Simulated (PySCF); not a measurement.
```xyz
16
charge 0, multiplicity 1
C     2.0994    1.3710   -0.5593
C     1.3525    0.5693    0.2607
C    -0.0044   -0.0326   -0.0737
C    -0.3075   -1.1777    0.7603
O     0.1917   -0.4850   -1.4180
C    -1.2980    0.8453   -0.1692
F    -1.6974    1.1490    1.1021
F    -1.1397    2.0690   -0.7385
F    -2.3446    0.1887   -0.6504
H     1.5484    1.8267   -1.3617
H     3.0797    1.4996   -0.2999
H     1.6052    0.2954    1.2577
H    -0.3354   -0.8223    1.8662
H     0.4589   -1.8682    0.7315
H    -1.3503   -1.5318    0.6095
H    -0.5863   -0.9408   -1.8057
```

Geometry: a frame of a GFN2-xTB molecular-dynamics simulation, not a minimum.

Work out the structure from the coordinates.

The molecule is C5H7F3O. As SMILES it reads `C=C[C@](C)(O)C(F)(F)F`. It has no ring. Among its groups: alcohol, alkene, C–F bond. Coordination: 2 C trigonal planar; 3 C tetrahedral; 1 O bent.

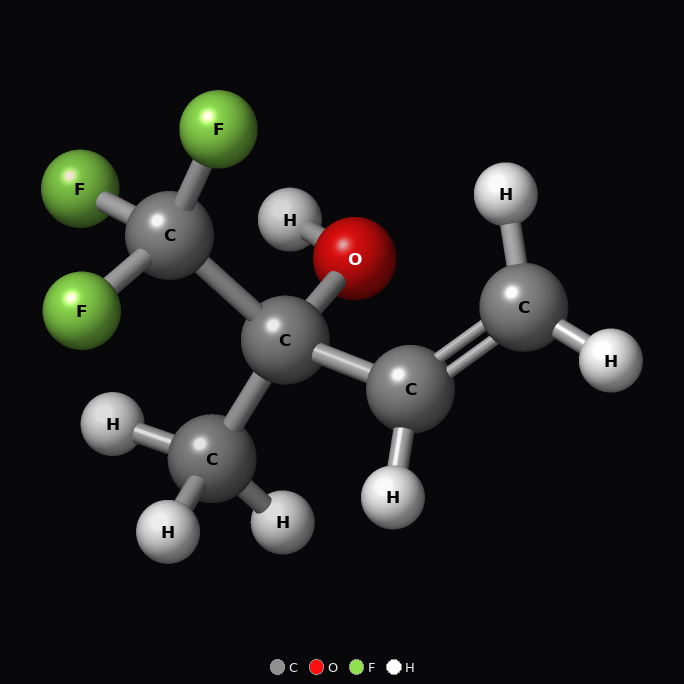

The PBE0/pcSseg-1 NMR shielding run behind this (16 atoms in its input) took 65 s (wall time) on one thread (processor not recorded).
